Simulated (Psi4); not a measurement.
# HfO2 (SMILES [O]=[Hf]=[O]): B2PLYP/def2-TZVPP (core potential, density fitting for correlation)

Aim: the energy change on altering one bond length of HfO2 at B2PLYP/def2-TZVPP (core potential, density fitting for correlation), from 2 runs. 

Program for the calculation: Psi4 1.11.

1 further run of the same task is left out (set aside as unsound or not needed).

### 1 The system as given

HfO2 has 3 atoms, charge 0, and is taken as a singlet. SMILES: `[O]=[Hf]=[O]`. Geometry: a GFN2-xTB relaxation, a rough one for these elements and not checked as a minimum.

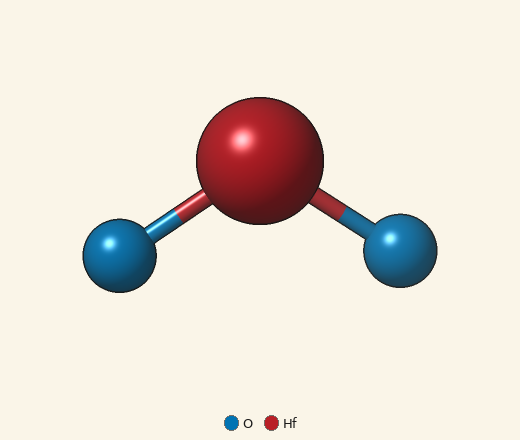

Viewed from a chosen angle; oxygen blue, hafnium red.

### 2 The energy at B2PLYP/def2-TZVPP (core potential, density fitting for correlation)

The input, hfo2.in:

```
memory 1600 MB

molecule {
  O      0.694500     1.285540     0.417580
  Hf     0.334160    -0.459960     0.337050
  O     -1.028660    -0.825580    -0.754630
  units angstrom
  symmetry c1
  no_reorient
  no_com
}

set globals {
  basis                def2-TZVPP
  puream               true
  e_convergence        1e-09
  d_convergence        1e-08
  scf_type             pk
  dft_radial_points    99
  dft_spherical_points 590
  num_frozen_docc      2
}

energy("b2plyp")
```

Command:

```console
$ psi4 -n 1 hfo2.in hfo2.out
```

hfo2.out:

```text
[...]
    !!!  WARNING: ECP capability is in beta. Please check occupations closely.  !!!
[...]
  Running in c1 symmetry.
[...]
  Nuclear repulsion =   68.366085888964847
[...]
  Multiplicity = 1
[...]
  Nalpha       = 14
  Nbeta        = 14
[...]
    Number of basis functions: 118
[...]
   @RKS iter   1:  -197.33482046782095   -4.16654e-01   1.13476e-02 ADIIS/DIIS
[...]
   @RKS iter  13:  -198.09179135048782   -6.61089e-11   8.41255e-09 DIIS
[...]
    Orbital Energies [Eh]
    ---------------------
    Doubly Occupied:
       1A    -19.652086     2A    -19.652069     3A     -2.645824
       4A     -1.449508     5A     -1.439492     6A     -1.430705
       7A     -0.956583     8A     -0.930708     9A     -0.381497
      10A     -0.361839    11A     -0.352195    12A     -0.331740
      13A     -0.329542    14A     -0.298950
[...]
  @RKS Final Energy:  -198.09179135048782
   => Energetics <=
    Nuclear Repulsion Energy =             68.3660858889648466
    One-Electron Energy =                -424.5193550205111706
    Two-Electron Energy =                 169.1959547617301212
    DFT Exchange-Correlation Energy =     -11.1344769806716126
    Empirical Dispersion Energy =           0.0000000000000000
    VV10 Nonlocal Energy =                  0.0000000000000000
    Total Energy =                       -198.0917913504878243
[...]
 Multipole Moments:
 ------------------------------------------------------------------------------------
     Multipole            Electronic (a.u.)      Nuclear  (a.u.)        Total (a.u.)
 ------------------------------------------------------------------------------------
 L = 1.  Multiply by 2.5417464519 to convert [e a0] to [Debye]
 Dipole X            :         -0.8280005            2.5258835            1.6978831
 Dipole Y            :          1.1394738           -3.4767937           -2.3373199
 Dipole Z            :         -0.8351317            2.5477288            1.7125970
 Magnitude           :                                                    3.3584014
[...]
```

Run time: 11 s. Hardware: 1 thread of Intel Xeon Platinum 8488C (Sapphire Rapids), shared host; peak memory 0.7 GiB.

### 3 The distorted shape at the same level

The input, calc.inp:

```
memory 1600 mb

molecule molecule1 {
  O      0.874673     2.158303     0.457846
  Hf     0.334160    -0.459960     0.337050
  O     -1.028660    -0.825580    -0.754630
  units angstrom
  symmetry c1
  no_reorient
  no_com
}

set {
  basis def2-TZVPP
  reference rks
  puream true
  e_convergence 1e-09
  d_convergence 1e-08
  scf_type pk
  dft_radial_points 99
  dft_spherical_points 590
  num_frozen_docc 2
}

e, wfn = energy('b2plyp', return_wfn=True)
```

Command:

```console
$ psi4 -n 1 calc.inp calc.out
```

calc.out:

```text
[...]
    !!!  WARNING: ECP capability is in beta. Please check occupations closely.  !!!
[...]
  Running in c1 symmetry.
[...]
  Nuclear repulsion =   56.510740236533962
[...]
  Multiplicity = 1
[...]
  Nalpha       = 14
  Nbeta        = 14
[...]
    Number of basis functions: 118
[...]
   @RKS iter   1:  -196.84408354963392   -1.97774e-01   1.19935e-02 ADIIS/DIIS
[...]
   @RKS iter  33:  -197.91333643484143   -1.66750e-10   8.18857e-09 DIIS
[...]
    Orbital Energies [Eh]
    ---------------------
    Doubly Occupied:
       1A    -19.727496     2A    -19.701946     3A     -2.747577
       4A     -1.532555     5A     -1.521890     6A     -1.509784
       7A     -1.010436     8A     -0.940993     9A     -0.417832
      10A     -0.404660    11A     -0.402913    12A     -0.312434
      13A     -0.310726    14A     -0.275903
[...]
  @RKS Final Energy:  -197.91333643484143
   => Energetics <=
    Nuclear Repulsion Energy =             56.5107402365339624
    One-Electron Energy =                -399.3479135964218472
    Two-Electron Energy =                 155.9015143997563939
    DFT Exchange-Correlation Energy =     -10.9776774747099761
    Empirical Dispersion Energy =           0.0000000000000000
    VV10 Nonlocal Energy =                  0.0000000000000000
    Total Energy =                       -197.9133364348414261
[...]
 Multipole Moments:
 ------------------------------------------------------------------------------------
     Multipole            Electronic (a.u.)      Nuclear  (a.u.)        Total (a.u.)
 ------------------------------------------------------------------------------------
 L = 1.  Multiply by 2.5417464519 to convert [e a0] to [Debye]
 Dipole X            :         -4.1944704            5.2497045            1.0552342
 Dipole Y            :        -12.2819874            9.7174706           -2.5645168
 Dipole Z            :         -1.9517360            3.1564625            1.2047265
 Magnitude           :                                                    3.0235131
[...]
```

It took 20 s on 1 thread of Intel Xeon Platinum 8488C (Sapphire Rapids), shared host; peak memory 0.72 GiB.

### 4 Results

At B2PLYP/def2-TZVPP (core potential, density fitting for correlation), 2 core orbitals frozen:

| quantity | value |
| --- | --- |
| first shape: total energy | -198.37019 Eh |
| first shape: HOMO energy (SCF part's orbitals) | -8.13 eV |
| first shape: LUMO energy (SCF part's orbitals) | -2.81 eV |
| first shape: HOMO–LUMO gap (SCF part's orbitals) | 5.32 eV |
| distorted shape: total energy | -198.20818 Eh |
| distorted shape: HOMO energy (SCF part's orbitals) | -7.51 eV |
| distorted shape: LUMO energy (SCF part's orbitals) | -3.59 eV |
| distorted shape: HOMO–LUMO gap (SCF part's orbitals) | 3.91 eV |
| energy change with the O1–Hf2 bond stretched from 1.784 to 2.676 Å | 4.409 eV |

What this shows: With the O1–Hf2 bond stretched from 1.784 to 2.676 Å the energy rises by 4.41 eV (102 kcal/mol). The first shape isn't relaxed at this level, so the change isn't measured from a minimum. A restricted reference can't describe the breaking bond well at this length.
